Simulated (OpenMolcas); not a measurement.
# AlH (SMILES [AlH]): levels of theory compared

We compute a comparison of 3 runs (B2PLYP/6-311G, PBE0/6-311G, CCSD(T)/6-311G) of AlH. 

The results are computed with OpenMolcas 26.06.

1 further run of the same task is left out (set aside as unsound or not needed).

## Step 1: The system as given

AlH: 2 atoms, total charge 0, spin state singlet. As SMILES, `[AlH]`. The Al1–H2 distance was set to 2.017 Å, away from the relaxed value.

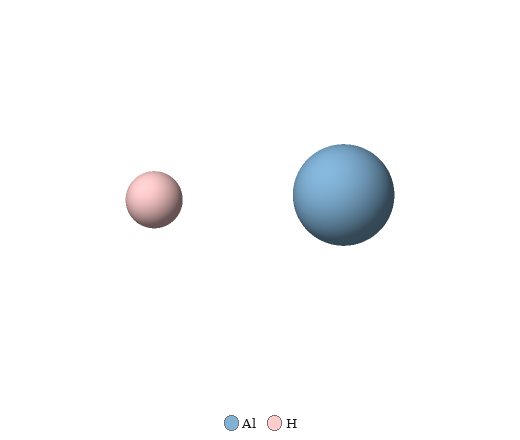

Viewed from a chosen angle; aluminium light blue, hydrogen pink.

## Step 2: The energy at B2PLYP/6-311G (run 1)

Input file mol.xyz:

```xyz
2

Al     0.000000     0.000000    -0.403330
H      0.000000     0.000000     1.613470
```

Input file mol.input:

```
&GATEWAY
 BasLib
 $CurrDir
 Coord
 mol.xyz
 Basis
 6-311G
 Group
 NoSym

&SEWARD
 GridInput
 Grid=UltraFine
 End of Grid

&SCF
 KSDFT
 B2PLYP_SCF
 Thresholds
 1e-10 1e-07 1e-07 1e-05
 PrOrbitals
 1 1

&MBPT2
 Frozen
 5
```

The basis set 6-311G is read from a file made from the Basis Set Exchange's data (not shown).

On the command line:

```console
$ export MOLCAS_MEM=1860
$ pymolcas mol.input > mol.log
```

The log of the run:

```text
--- Start Module: gateway ---
[...]
--- Stop Module: gateway /rc=_RC_ALL_IS_WELL_ ---
[...]
      Basis functions           24
[...]
--- Start Module: scf ---
[...]
       Convergence after  10 Iterations
[...]
::    Total KS-DFT energy                            -242.8153711310
[...]
      Total spin, S                                     0.0000000000
[...]
      Total electronic charge=   14.000000
      Total            charge=   -0.000000
[...]
      Dipole Moment (debye):
      Origin of the operator (angstrom)=    0.0000    0.0000   -0.3307
                   X= -4.3859E-15               Y=  1.3178E-15               Z= -1.6272E+00           Total=  1.6272E+00
      Quadrupole Moment (debye*angstrom):
[...]
--- Stop Module: scf /rc=_RC_ALL_IS_WELL_ ---
[...]
--- Start Module: mbpt2 ---
[...]
 ###    WARNING: MP2 implementation intended for RHF references only         ###
 ###############################################################################
MBPT2 WARNING: Reference function according to RunFile:KS-DFT
I'll assume you know what you're doing and continue
WARNING!
Default frozen orbitals as non valence orbitals is overwritten by user input.
Default values:   2
[...]
       Reference weight ( Cref**2 )         =        0.94860
::    Total MBPT2 energy                             -242.8616511293
[...]
      Total MBPT2 calculations                           0.04      0.04
--- Stop Module: mbpt2 /rc=_RC_ALL_IS_WELL_ ---
[...]
```

It took 2.9 s on 1 thread of Arm Neoverse V1, shared host; peak memory 0.37 GiB.

## Step 3: A single-point energy at PBE0/6-311G (run 2)

mol.xyz is that of step 2.

Input file mol.inp:

```
* AlH Kohn-Sham DFT

&gateway
 baslib
 $CurrDir
 coord
 mol.xyz
 basis
 6-311G
 group
 NoSym

&seward
 gridinput
 Grid=UltraFine
 End of Grid

&scf
 ksdft
 PBE0
 thresholds
 1e-10 1e-07 1e-07 1e-05
 prorbitals
 1 1
```

The basis set 6-311G is read from a file made from the Basis Set Exchange's data (not shown).

On the command line:

```console
$ export MOLCAS_MEM=1860
$ pymolcas mol.inp > mol.log
```

The log of the run:

```text
--- Start Module: gateway ---
[...]
--- Stop Module: gateway /rc=_RC_ALL_IS_WELL_ ---
--- Start Module: seward ---
[...]
      Basis functions           24
--- Stop Module: seward /rc=_RC_ALL_IS_WELL_ ---
--- Start Module: scf ---
[...]
       Convergence after  13 Iterations
[...]
::    Total KS-DFT energy                            -242.8381771513
[...]
      Total spin, S                                     0.0000000000
[...]
      Total electronic charge=   14.000000
      Total            charge=   -0.000000
[...]
      Dipole Moment (debye):
      Origin of the operator (angstrom)=    0.0000    0.0000   -0.3307
                   X= -4.6792E-15               Y=  1.1305E-15               Z= -1.4355E+00           Total=  1.4355E+00
      Quadrupole Moment (debye*angstrom):
[...]
--- Stop Module: scf /rc=_RC_ALL_IS_WELL_ ---
[...]
```

It took 3.3 s on 1 thread of Arm Neoverse V1, shared host; peak memory 0.37 GiB.

## Step 4: The energy at CCSD(T)/6-311G (run 3)

mol.xyz is that of step 3.

Input file mol.inp:

```
&GATEWAY
BASLIB=$CurrDir
COORD=mol.xyz
BASIS=6-311G
GROUP=NoSym
&SEWARD
&SCF
THRESHOLDS=1e-10 1e-07 1e-07 1e-05
PRORBITALS=1 1
&RASSCF
FILEORB=$Project.ScfOrb
SPIN=1
NACTEL=0 0 0
INACTIVE=7
RAS2=0
OUTORBITALS=Canonical
ORBLISTING=Nothing
&MOTRA
JOBIPH
FROZEN=5
&CCSDT
CCT
TRIPLES=2
ITERATIONS=80
ACCURACY=1e-08
EXTRAPOLATION=5 4
```

The basis set 6-311G is read from a file made from the Basis Set Exchange's data (not shown).

On the command line:

```console
$ export MOLCAS_MEM=1860
$ pymolcas mol.inp > mol.log
```

The log of the run:

```text
--- Start Module: gateway ---
[...]
--- Stop Module: gateway /rc=_RC_ALL_IS_WELL_ ---
[...]
      Basis functions           24
[...]
       Convergence after   9 Iterations
[...]
::    Total SCF energy                               -242.4295975319
[...]
      Total spin, S                                     0.0000000000
[...]
      Number of active orbitals                  0
[...]
      Spin quantum number                      0.0
[...]
      Active orbitals                            0
[...]
      Number of CSFs                             1
[...]
      Number of root(s) required                 1
[...]
      Convergence after  4 iterations
[...]
      Natural orbitals and occupation numbers for root  1
      ************************************************************************************************************************
      *                                                    Final results                                                     *
      ************************************************************************************************************************
[...]
::    RASSCF root number  1 Total energy:   -242.42959753
[...]
      Total electronic charge=   14.000000
      Total            charge=   -0.000000
[...]
      Dipole Moment (debye):
      Origin of the operator (angstrom)=    0.0000    0.0000   -0.3307
                   X= -4.4138E-15               Y=  1.3982E-15               Z= -1.6195E+00           Total=  1.6195E+00
      Quadrupole Moment (debye*angstrom):
[...]
--- Start Module: motra ---
[...]
      *** WARNING: Default frozen orbitals is overwritten by user input.
      *** Default values:   2
[...]
--- Stop Module: motra /rc=_RC_ALL_IS_WELL_ ---
--- Start Module: ccsdt ---
[...]
      Convergence after                    15  Iterations
      Total energy (diff) :    -242.48313792      -0.00000000
[...]
 METHOD                       : CCSD+T(CCSD)+<T3(1)WT1> = CCSD(T)
[...]
       CCSD     =      -242.4831379199464
[...]
--- Stop Module: ccsdt /rc=_RC_ALL_IS_WELL_ ---
[...]
```

Wall time 2.1 s (1 thread of Arm Neoverse V1, shared host); peak memory 0.37 GiB.

## Step 5: The series

```tsv
run	level	frozen core orbitals	integration grid	energy (Eh)	dipole moment (D) of the reference	HOMO energy (eV)	LUMO energy (eV)	wall time
1	B2PLYP/6-311G	5	UltraFine	-242.827867	1.63	-6.62	-1.06	2.9 s
2	PBE0/6-311G	–	UltraFine	-242.838177	1.44	-5.88	-2.05	3.3 s
3	CCSD(T)/6-311G	5	–	-242.483575	1.62	-7.91	0.40	2.1 s
```

## Step 6: What came out

| quantity | value |
| --- | --- |
| run 3: total energy | -242.48357 Eh |
| run 3: dipole moment (mean-field density) | 1.62 D |
| run 3: HOMO energy (Hartree–Fock orbitals) | -7.91 eV |
| run 3: LUMO energy (Hartree–Fock orbitals) | 0.40 eV |
| run 3: HOMO–LUMO gap (Hartree–Fock orbitals) | 8.31 eV |
| run 3: correlation energy (5 core orbitals frozen) | -54.0 mEh |
| run 3: (T) correction | -0.44 mEh |

In words: For B2PLYP the log adds the whole second-order term; the table takes 0.27 of it, as the functional is defined. Totals of different functionals can't be ranked against each other. All runs together took 8.3 s, the longest 3.3 s.
